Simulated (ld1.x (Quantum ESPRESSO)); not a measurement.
# Pseudopotential generation for I: TM, PBE

Task: generate the file, and judge it by its errors in other configurations, its logarithmic derivatives, its ghosts and its cutoff.

Method: ld1.x (Quantum ESPRESSO) 7.5, PBE, scalar-relativistic.

## Step 1: The design

Typed settings, in words:

| Property | Result |
| --- | --- |
| element | iodine (I, Z = 53) |
| type | norm-conserving Troullier–Martins (Kleinman–Bylander form) |
| frozen core | [Kr] |
| valence charge | 17 |
| reference configuration | 4d10 5s2 5p5 |
| partial waves | 5p (bound): rc 1.70 bohr; 4d (bound): rc 1.10 bohr; 5s (bound): rc 1.55 bohr |
| local potential | the s channel |
| core correction | not asked for |

The nodes and maxima of the atom's own shells, from an earlier all-electron run, set the scale for the radii.

All-electron outer shells of the reference configuration (PBE, scalar-relativistic, ld1.x):

```
shell  level (eV)  outermost node (bohr)  outermost maximum (bohr)
   4s     -180.60                   0.37                      0.68
   4p     -127.57                   0.37                      0.72
   4d      -50.28                   0.35                      0.78
   5s      -17.41                   0.88                      1.70
   5p       -7.09                   0.96                      2.02
```

## Step 2: Generation

File I.in:

```
 &input
   title='I', zed=53., rel=1, dft='PBE', iswitch=3,
   config='[Kr] 4d10 5s2 5p5',
   nld=3, rlderiv=1.85, eminld=-6.0, emaxld=5.0, deld=0.02
 /
 &inputp
   pseudotype=2, tm=.true., lloc=0,
   nlcc=.false.,
   file_pseudopw='I.UPF', file_wfcaegen='ae.wfc', file_wfcncgen='nc.wfc', file_beta='beta', file_chi='chi'
 /
3
5P  2  1   5.00   0.00  1.70  1.70  0.0
4D  3  2  10.00   0.00  1.10  1.10  0.0
5S  1  0   2.00   0.00  1.55  1.55  0.0
 &test
   configts(1)='4d10 5s2 5p5'
 /
```

On the command line:

```bash
$ ld1.x < I.in > I.out
```

Output in I.out (without the banner and most projector matrices):

```text
     Program LD1 v.7.5
     --------------------------- All-electron run ----------------------------

     I
     scalar relativistic calculation

     atomic number is 53.00
     dft =PBE   lsd =0 sic =0 latt =0  beta=0.20 tr2=1.0E-14
     Exchange-correlation= PBE
                           (   1   4   3   4   0   0   0)
     mesh =1247 r(mesh) =  99.95380 a.u. xmin = -7.00 dx = 0.01250
     1 Ry =  13.60569312 eV, c = 137.03599908

     n l     nl                  e(Ry)          e(Ha)          e(eV)
     1 0     1S 1( 2.00)     -2424.3583     -1212.1792    -32985.0753
     2 0     2S 1( 2.00)      -374.5694      -187.2847     -5096.2757
     2 1     2P 1( 6.00)      -336.1798      -168.0899     -4573.9590
     3 0     3S 1( 2.00)       -75.5998       -37.7999     -1028.5883
     3 1     3P 1( 6.00)       -63.1611       -31.5805      -859.3504
     4 0     4S 1( 2.00)       -13.2735        -6.6367      -180.5947
     4 1     4P 1( 6.00)        -9.3762        -4.6881      -127.5694
     3 2     3D 1(10.00)       -44.5378       -22.2689      -605.9680
     4 2     4D 1(10.00)        -3.6954        -1.8477       -50.2791
     5 0     5S 1( 2.00)        -1.2794        -0.6397       -17.4072
     5 1     5P 1( 5.00)        -0.5208        -0.2604        -7.0858

     final scf error:  6.9E-15 reached in  24 iterations

     Etot =  -14232.800439 Ry,   -7116.400219 Ha, -193647.115053 eV

     Ekin =   14939.887313 Ry,    7469.943657 Ha,  203267.522078 eV
     Encl =  -34438.631382 Ry,  -17219.315691 Ha, -468561.450163 eV
     Eh   =    5627.968328 Ry,    2813.984164 Ha,   76572.409982 eV
     Exc  =    -362.024698 Ry,    -181.012349 Ha,   -4925.596949 eV

     normalization and overlap integrals

     s(1S/1S) =  1.000000  <r> =   0.0272  <r2> =    0.0010  r(max) =   0.0175
     s(2S/2S) =  1.000000  <r> =   0.1172  <r2> =    0.0162  r(max) =   0.0995
     s(2P/2P) =  1.000000  <r> =   0.1025  <r2> =    0.0128  r(max) =   0.0794
     s(3S/3S) =  1.000000  <r> =   0.3141  <r2> =    0.1127  r(max) =   0.2843
     s(3P/3P) =  1.000000  <r> =   0.3121  <r2> =    0.1130  r(max) =   0.2807
     s(4S/4S) =  1.000000  <r> =   0.7400  <r2> =    0.6185  r(max) =   0.6820
     s(4P/4P) =  1.000000  <r> =   0.7920  <r2> =    0.7147  r(max) =   0.7169
     s(3D/3D) =  1.000000  <r> =   0.2886  <r2> =    0.0986  r(max) =   0.2327
     s(4D/4D) =  1.000000  <r> =   0.9213  <r2> =    0.9944  r(max) =   0.7825
     s(5S/5S) =  1.000000  <r> =   1.9657  <r2> =    4.3827  r(max) =   1.6984
     s(5P/5P) =  1.000000  <r> =   2.4752  <r2> =    7.0926  r(max) =   2.0233

     ------------------------ End of All-electron run ------------------------

     --------------------- Generating NC pseudopotential ---------------------

      Generating local pot.: lloc=0, matching radius rcloc =   1.5500

      Wfc   5P  rcut= 1.698  Using Troullier-Martins method

      Wfc   4D  rcut= 1.110  Using Troullier-Martins method

     ------------------- End of pseudopotential generation -------------------

     [... the all-electron block is printed once more ...]


     Computing logarithmic derivative in   1.84223
     Computing logarithmic derivative in   1.84223
     Computing the partial wave expansion
       no projector for channel:   0
     R is outside the sphere for l=    1 j= 0.00
     R is outside the sphere for l=    2 j= 0.00

     ---------------------- Testing the pseudopotential ----------------------

     I
     scalar relativistic calculation

     atomic number is 53.00   valence charge is 17.00
     dft =PBE   lsd =0 sic =0 latt =0  beta=0.20 tr2=1.0E-14
     mesh =1247 r(mesh) =  99.95380 xmin = -7.00 dx = 0.01250

     n l     nl             e AE (Ry)        e PS (Ry)    De AE-PS (Ry)
     3 2     4D   1(10.00)       -3.69545       -3.69550        0.00006
     1 0     5S   1( 2.00)       -1.27940       -1.27941        0.00000
     2 1     5P   1( 5.00)       -0.52079       -0.52079       -0.00000

     eps = 6.0E-15  iter = 26

     Etot =  -14232.800439 Ry,   -7116.400219 Ha, -193647.115053 eV
     Etotps =  -219.272780 Ry,    -109.636390 Ha,   -2983.358157 eV

     Ekin =     143.427299 Ry,      71.713650 Ha,    1951.427821 eV
     Encl =    -345.941499 Ry,    -172.970750 Ha,   -4706.773878 eV
     Ehrt =     183.730415 Ry,      91.865207 Ha,    2499.779642 eV
     Ecxc =     -21.838744 Ry,     -10.919372 Ha,    -297.131248 eV
     Epseu=    -178.650251 Ry,     -89.325126 Ha,   -2430.660494 eV

     ---------------------- End of pseudopotential test ----------------------
```

It took 2 s on 1 thread of Intel Xeon 6975P-C, shared host. This counts the later configuration tests of the new file too.

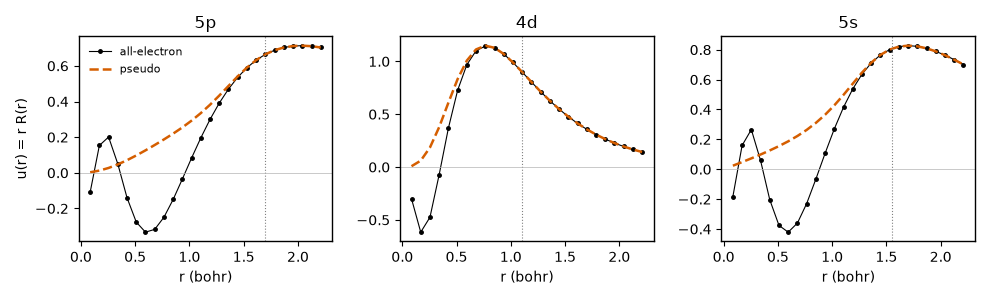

All-electron and pseudo partial waves (5p, 4d, 5s), with the matching radii dotted. The curves join 26 sampled radii, too few to resolve the innermost nodes.

## Step 3: Transferability test

File I.test.in:

```
 &input
   title='I', zed=53., rel=1, dft='PBE', iswitch=2,
   config='[Kr] 4d10 5s2 5p5'
 /
 &test
   file_pseudo='I.UPF', nconf=8,
   configts(1)='4d10 5s2 5p5',
   configts(2)='4d10 5s2 5p4',
   configts(3)='4d10 5s2 5p3',
   configts(4)='4d10 5s2 5p2',
   configts(5)='4d9 5s2 5p6',
   configts(6)='4d10 5s2 5p5.3',
   configts(7)='4d10 5s1 5p5',
   configts(8)='4d9 5s2 5p5'
 /
```

On the command line:

```bash
$ ld1.x < I.test.in > I.test.out
```

I.test.out, the pseudopotential blocks:

```text
     ---------------------- Testing the pseudopotential ----------------------

     I
     scalar relativistic calculation

     atomic number is 53.00   valence charge is 17.00
     dft =PBE   lsd =0 sic =0 latt =0  beta=0.20 tr2=1.0E-14
     mesh =1247 r(mesh) =  99.95380 xmin = -7.00 dx = 0.01250

     n l     nl             e AE (Ry)        e PS (Ry)    De AE-PS (Ry)
     3 2     4D   1(10.00)       -3.69545       -3.69550        0.00006
     1 0     5S   1( 2.00)       -1.27940       -1.27941        0.00000
     2 1     5P   1( 5.00)       -0.52079       -0.52079       -0.00000

     eps = 4.1E-15  iter = 26

     Etot =  -14232.800439 Ry,   -7116.400219 Ha, -193647.115053 eV
     Etotps =  -219.272780 Ry,    -109.636390 Ha,   -2983.358157 eV

     Ekin =     143.427299 Ry,      71.713650 Ha,    1951.427821 eV
     Encl =    -345.941499 Ry,    -172.970750 Ha,   -4706.773878 eV
     Ehrt =     183.730415 Ry,      91.865207 Ha,    2499.779642 eV
     Ecxc =     -21.838744 Ry,     -10.919372 Ha,    -297.131248 eV
     Epseu=    -178.650251 Ry,     -89.325126 Ha,   -2430.660494 eV

     ---------------------- End of pseudopotential test ----------------------

     ---------------------- Testing the pseudopotential ----------------------

     I
     scalar relativistic calculation

     atomic number is 53.00   valence charge is 17.00
     dft =PBE   lsd =0 sic =0 latt =0  beta=0.20 tr2=1.0E-14
     mesh =1247 r(mesh) =  99.95380 xmin = -7.00 dx = 0.01250

     n l     nl             e AE (Ry)        e PS (Ry)    De AE-PS (Ry)
     3 2     4D   1(10.00)       -4.39627       -4.39165       -0.00463
     1 0     5S   1( 2.00)       -1.92933       -1.92865       -0.00068
     2 1     5P   1( 4.00)       -1.12812       -1.12777       -0.00035

     eps = 5.4E-15  iter = 23

     Etot =  -14231.982320 Ry,   -7115.991160 Ha, -193635.983973 eV
     Etotps =  -218.454588 Ry,    -109.227294 Ha,   -2972.226083 eV
     dEtot_ae =       0.818119 Ry
     dEtot_ps =       0.818192 Ry,   Delta E=      -0.000073 Ry

     Ekin =     143.126826 Ry,      71.563413 Ha,    1947.339671 eV
     Encl =    -334.061605 Ry,    -167.030802 Ha,   -4545.139678 eV
     Ehrt =     172.567510 Ry,      86.283755 Ha,    2347.900588 eV
     Ecxc =     -21.267392 Ry,     -10.633696 Ha,    -289.357611 eV
     Epseu=    -178.819927 Ry,     -89.409964 Ha,   -2432.969053 eV

     ---------------------- End of pseudopotential test ----------------------

     ---------------------- Testing the pseudopotential ----------------------

     I
     scalar relativistic calculation

     atomic number is 53.00   valence charge is 17.00
     dft =PBE   lsd =0 sic =0 latt =0  beta=0.20 tr2=1.0E-14
     mesh =1247 r(mesh) =  99.95380 xmin = -7.00 dx = 0.01250

     n l     nl             e AE (Ry)        e PS (Ry)    De AE-PS (Ry)
     3 2     4D   1(10.00)       -5.18798       -5.17649       -0.01148  !
     1 0     5S   1( 2.00)       -2.64620       -2.64444       -0.00176
     2 1     5P   1( 3.00)       -1.79929       -1.79831       -0.00098

     eps = 6.6E-15  iter = 23

     Etot =  -14230.523651 Ry,   -7115.261826 Ha, -193616.137782 eV
     Etotps =  -216.996168 Ry,    -108.498084 Ha,   -2952.383266 eV
     dEtot_ae =       2.276787 Ry
     dEtot_ps =       2.276612 Ry,   Delta E=       0.000175 Ry

     Ekin =     142.698938 Ry,      71.349469 Ha,    1941.517964 eV
     Encl =    -320.680386 Ry,    -160.340193 Ha,   -4363.078929 eV
     Ehrt =     160.743359 Ry,      80.371680 Ha,    2187.024816 eV
     Ecxc =     -20.623477 Ry,     -10.311739 Ha,    -280.596701 eV
     Epseu=    -179.134602 Ry,     -89.567301 Ha,   -2437.250416 eV

     ---------------------- End of pseudopotential test ----------------------

     ---------------------- Testing the pseudopotential ----------------------

     I
     scalar relativistic calculation

     atomic number is 53.00   valence charge is 17.00
     dft =PBE   lsd =0 sic =0 latt =0  beta=0.20 tr2=1.0E-14
     mesh =1247 r(mesh) =  99.95380 xmin = -7.00 dx = 0.01250

     n l     nl             e AE (Ry)        e PS (Ry)    De AE-PS (Ry)
     3 2     4D   1(10.00)       -6.05451       -6.03432       -0.02019  !
     1 0     5S   1( 2.00)       -3.41498       -3.41172       -0.00326
     2 1     5P   1( 2.00)       -2.52054       -2.51860       -0.00195

     eps = 2.7E-15  iter = 21

     Etot =  -14228.368071 Ry,   -7114.184035 Ha, -193586.809613 eV
     Etotps =  -214.841422 Ry,    -107.420711 Ha,   -2923.066460 eV
     dEtot_ae =       4.432368 Ry
     dEtot_ps =       4.431358 Ry,   Delta E=       0.001010 Ry

     Ekin =     142.164667 Ry,      71.082334 Ha,    1934.248833 eV
     Encl =    -306.078706 Ry,    -153.039353 Ha,   -4164.412949 eV
     Ehrt =     148.615646 Ry,      74.307823 Ha,    2022.018872 eV
     Ecxc =     -19.933800 Ry,      -9.966900 Ha,    -271.213161 eV
     Epseu=    -179.609229 Ry,     -89.804615 Ha,   -2443.708055 eV

     ---------------------- End of pseudopotential test ----------------------

     ---------------------- Testing the pseudopotential ----------------------

     I
     scalar relativistic calculation

     atomic number is 53.00   valence charge is 17.00
     dft =PBE   lsd =0 sic =0 latt =0  beta=0.20 tr2=1.0E-14
     mesh =1247 r(mesh) =  99.95380 xmin = -7.00 dx = 0.01250

     n l     nl             e AE (Ry)        e PS (Ry)    De AE-PS (Ry)
     3 2     4D   1( 9.00)       -4.16832       -4.22323        0.05490  !
     1 0     5S   1( 2.00)       -1.41343       -1.41289       -0.00054
     2 1     5P   1( 6.00)       -0.59878       -0.59488       -0.00390

     eps = 8.7E-16  iter = 21

     Etot =  -14229.429642 Ry,   -7114.714821 Ha, -193601.253019 eV
     Etotps =  -215.870964 Ry,    -107.935482 Ha,   -2937.074096 eV
     dEtot_ae =       3.370797 Ry
     dEtot_ps =       3.401816 Ry,   Delta E=      -0.031018 Ry

     Ekin =     134.497906 Ry,      67.248953 Ha,    1829.937235 eV
     Encl =    -342.620246 Ry,    -171.310123 Ha,   -4661.585921 eV
     Ehrt =     177.823386 Ry,      88.911693 Ha,    2419.410415 eV
     Ecxc =     -21.104049 Ry,     -10.552025 Ha,    -287.135215 eV
     Epseu=    -164.467961 Ry,     -82.233981 Ha,   -2237.700612 eV

     ---------------------- End of pseudopotential test ----------------------

     ---------------------- Testing the pseudopotential ----------------------

     I
     scalar relativistic calculation

     atomic number is 53.00   valence charge is 17.00
     dft =PBE   lsd =0 sic =0 latt =0  beta=0.20 tr2=1.0E-14
     mesh =1247 r(mesh) =  99.95380 xmin = -7.00 dx = 0.01250

     n l     nl             e AE (Ry)        e PS (Ry)    De AE-PS (Ry)
     3 2     4D   1(10.00)       -3.50690       -3.50791        0.00101
     1 0     5S   1( 2.00)       -1.10122       -1.10135        0.00013
     2 1     5P   1( 5.30)       -0.35438       -0.35443        0.00005

     eps = 4.0E-15  iter = 25

     Etot =  -14232.931472 Ry,   -7116.465736 Ha, -193648.897846 eV
     Etotps =  -219.403853 Ry,    -109.701926 Ha,   -2985.141491 eV
     dEtot_ae =      -0.131033 Ry
     dEtot_ps =      -0.131073 Ry,   Delta E=       0.000040 Ry

     Ekin =     143.488766 Ry,      71.744383 Ha,    1952.264111 eV
     Encl =    -349.143528 Ry,    -174.571764 Ha,   -4750.339701 eV
     Ehrt =     186.865974 Ry,      93.432987 Ha,    2542.441097 eV
     Ecxc =     -21.990286 Ry,     -10.995143 Ha,    -299.193086 eV
     Epseu=    -178.624778 Ry,     -89.312389 Ha,   -2430.313912 eV

     ---------------------- End of pseudopotential test ----------------------

     ---------------------- Testing the pseudopotential ----------------------

     I
     scalar relativistic calculation

     atomic number is 53.00   valence charge is 17.00
     dft =PBE   lsd =0 sic =0 latt =0  beta=0.20 tr2=1.0E-14
     mesh =1247 r(mesh) =  99.95380 xmin = -7.00 dx = 0.01250

     n l     nl             e AE (Ry)        e PS (Ry)    De AE-PS (Ry)
     3 2     4D   1(10.00)       -4.49403       -4.49175       -0.00228
     1 0     5S   1( 1.00)       -1.98438       -1.98325       -0.00113
     2 1     5P   1( 5.00)       -1.17158       -1.17082       -0.00075

     eps = 2.1E-15  iter = 21

     Etot =  -14231.175313 Ry,   -7115.587657 Ha, -193625.004094 eV
     Etotps =  -217.647887 Ry,    -108.823944 Ha,   -2961.250364 eV
     dEtot_ae =       1.625126 Ry
     dEtot_ps =       1.624893 Ry,   Delta E=       0.000233 Ry

     Ekin =     143.848053 Ry,      71.924027 Ha,    1957.152467 eV
     Encl =    -332.497754 Ry,    -166.248877 Ha,   -4523.862411 eV
     Ehrt =     171.253365 Ry,      85.626683 Ha,    2330.020732 eV
     Ecxc =     -21.156178 Ry,     -10.578089 Ha,    -287.844469 eV
     Epseu=    -179.095373 Ry,     -89.547686 Ha,   -2436.716683 eV

     ---------------------- End of pseudopotential test ----------------------

     ---------------------- Testing the pseudopotential ----------------------

     I
     scalar relativistic calculation

     atomic number is 53.00   valence charge is 17.00
     dft =PBE   lsd =0 sic =0 latt =0  beta=0.20 tr2=1.0E-14
     mesh =1247 r(mesh) =  99.95380 xmin = -7.00 dx = 0.01250

     n l     nl             e AE (Ry)        e PS (Ry)    De AE-PS (Ry)
     3 2     4D   1( 9.00)       -4.89422       -4.94126        0.04703  !
     1 0     5S   1( 2.00)       -2.08844       -2.08547       -0.00298
     2 1     5P   1( 5.00)       -1.23376       -1.22749       -0.00626  !

     eps = 7.3E-16  iter = 21

     Etot =  -14228.519390 Ry,   -7114.259695 Ha, -193588.868419 eV
     Etotps =  -214.965525 Ry,    -107.482762 Ha,   -2924.754964 eV
     dEtot_ae =       4.281049 Ry
     dEtot_ps =       4.307255 Ry,   Delta E=      -0.026207 Ry

     Ekin =     134.170071 Ry,      67.085035 Ha,    1825.476811 eV
     Encl =    -330.385852 Ry,    -165.192926 Ha,   -4495.128516 eV
     Ehrt =     166.352141 Ry,      83.176070 Ha,    2263.336179 eV
     Ecxc =     -20.490064 Ry,     -10.245032 Ha,    -278.781517 eV
     Epseu=    -164.611821 Ry,     -82.305910 Ha,   -2239.657921 eV

     ---------------------- End of pseudopotential test ----------------------
```

The tests as a table, with energies relative to 4d10 5s2 5p5.

```tsv
valence configuration	charge	ΔE all-electron (eV)	error AE − PS (meV)
4d10 5s2 5p4	+1	11.131	-1.0
4d10 5s2 5p3	+2	30.977	+2.4
4d10 5s2 5p2	+3	60.305	+14
4d9 5s2 5p6	0	45.862	-422
4d10 5s2 5p5.3	-0.3	-1.783	+0.5
4d10 5s1 5p5	+1	22.111	+3.2
4d9 5s2 5p5	+1	58.247	-357
```

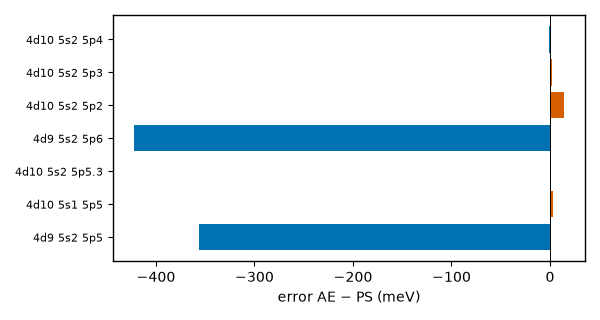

Error of the potential in each test configuration.

## Step 4: Does it scatter like the atom?

Taken from the files of the generation run. The phase is arctan(r·u′/u) with u = r·R, unwrapped, with energies in Ry. A pole is an energy at which the radial function vanishes at the test radius. The pseudo phase is shifted by a multiple of π to meet the all-electron one at the reference energy. Levels narrower than the energy grid can be missing from the poles. The last column is the largest difference on the grid between −1 and +1 Ry.

| channel | radius (bohr) | reference (Ry) | poles AE | poles PS | window around the reference with phases within 0.05 rad (Ry) | largest difference near zero (rad) |
| --- | --- | --- | --- | --- | --- | --- |
| s | 1.84 | -1.28 | 3.45 | 2.77 | below 3.5 | 0.015 |
| p | 1.84 | -0.52 | none | none | the whole range | 0.016 |
| d | 1.84 | -3.70 | -3.38 | -3.37 | below -0.2 | 0.103 |

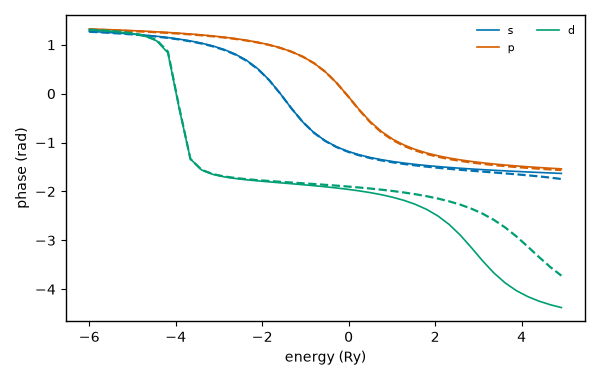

All-electron (solid) and pseudo (dashed) phases against energy.

## Step 5: Plane-wave convergence, by spherical Bessel functions

This step uses the generator's waves and projectors in a separate script. Basis: spherical Bessel functions vanishing at 20 bohr, q² up to the cutoff; potential fixed at the reference.

All-electron valence levels (Ry): 5p -0.5208, 4d -3.6955, 5s -1.2794. The lowest levels of each channel (Ry) by cutoff; the last column sums, over occupied levels, occupation times the distance from the level at 400 Ry. A positive value at high cutoff is not a bound level.

| cutoff (Ry) | p #1 | d #1 | s #1 | f #1 | Σ f·Δε (mRy) |
| --- | --- | --- | --- | --- | --- |
| 8 | -0.4997 | 0.0075 | -1.2076 | 0.1154 | 37278.4 |
| 21 | -0.5105 | -0.3468 | -1.2576 | 0.1154 | 33581.7 |
| 45 | -0.5200 | -2.6717 | -1.2764 | 0.1154 | 10247.8 |
| 80 | -0.5207 | -3.6366 | -1.2790 | 0.1154 | 590.7 |
| 120 | -0.5208 | -3.6947 | -1.2793 | 0.1154 | 7.8 |
| 140 | -0.5208 | -3.6952 | -1.2793 | 0.1154 | 3.1 |
| 200 | -0.5208 | -3.6954 | -1.2794 | 0.1154 | 0.8 |
| 260 | -0.5208 | -3.6955 | -1.2794 | 0.1154 | 0.0 |
| 400 | -0.5208 | -3.6955 | -1.2794 | 0.1154 | 0.0 |

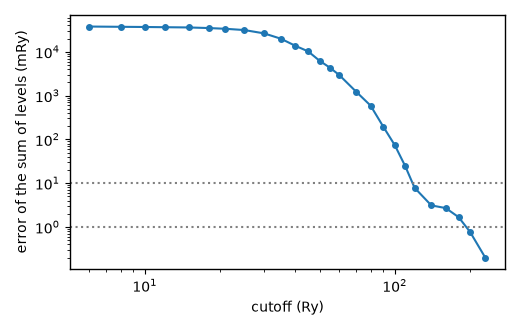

Occupation-weighted error of the valence levels against the cutoff; the dotted lines mark 10 and 1 mRy.

The sum stays within 10 mRy from 120 Ry and within 1 mRy from 200 Ry. The sum leaves out empty levels, which can need more. Ghost test: no level below the all-electron spectrum of its channel (p, d, s, f tested).

## Step 6: Results

| quantity | value |
| --- | --- |
| cutoffs for 10 and 1 mRy, occupied levels | 120 Ry and 200 Ry |
| bound ghosts | none found |
| largest test error (AE − PS) | -422 meV, for 4d9 5s2 5p6 |
| largest phase difference near zero energy, channels read | 0.103 rad |

**Reading.** The worst unpolarised test, 4d9 5s2 5p6, is off by 422 meV on 45.9 eV; by total energies transferability rates as poor. That test lies far up in energy; among those under 40 eV, nearer to bonding, the largest error is 3.2 meV. By its cutoff, 120 Ry for the looser tolerance, it is hard. The slowest occupied level is 4d: taken alone it needs 120 Ry to come within 1 mRy, against 70 Ry for 5s. No bound ghost shows below the valence levels. Of the channels read, d scatters worst near zero energy, by up to 0.10 rad.
